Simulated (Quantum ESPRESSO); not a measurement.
# Energy and gap at +3 % biaxial strain: 1T-ZnCl2, 1 layer

**Set-up.** Quantum ESPRESSO 7.5 driven by ASE, PBE, GBRV ultrasoft, ESM (bc1); atomic heights clamped; cell area 11.228 Å² at zero strain.

```tsv
strain (%)	energy (meV a cell)	gap on the mesh (eV)
−3	55.47	4.757
−1.5	14.08	4.622
0	0.00	4.471
+1.5	10.15	4.312
```

To predict: What are energy and gap at +3 %, and how stiff is the sheet?

By hand: About zero, E'' = (14.08 + 10.15 − 2 × 0.00)/1.5² = 10.77 meV per %² and E' = (10.15 − 14.08)/3 = −1.31 meV per %. With E = A K ε², where K = (C11 + C22)/2 + C12 (C11 + C12 for a hexagonal sheet), K = 10.77 × 10/(2 × 11.228) × 16.02 = 77 N/m. The parabola gives E(+3 %) = 0.00 + 3 × (−1.31) + 4.5 × 10.77 = 44.5 meV. Continuing the last slope, the gap is 2 × 4.312 − 4.471 = 4.153 eV.

**Check.** E = 41.7 meV and the gap 4.152 eV. The parabola misses by +2.8 meV, too high, since bonds soften under tension. The gap's line misses by +0.001 eV.

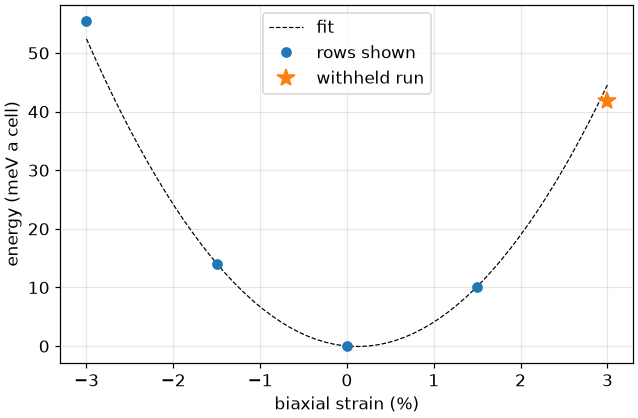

The rows shown, the fit and the withheld run.

**Limits.** Clamped heights stiffen sheets with several planes. Semilocal gap, no spin-orbit coupling.

Measured cost: 5.1 min on 2 MPI ranks of Arm Neoverse V2, shared host (Quantum ESPRESSO, whole script of 5 runs, PBE, ZnCl2, k-mesh 12×12×1, cutoff 40 Ry).

[Logs are printed without paths, hosts, clocks, repeated set-up lines and the standing remarks that a program may print on its own settings, such as how far it seeks lower states.]
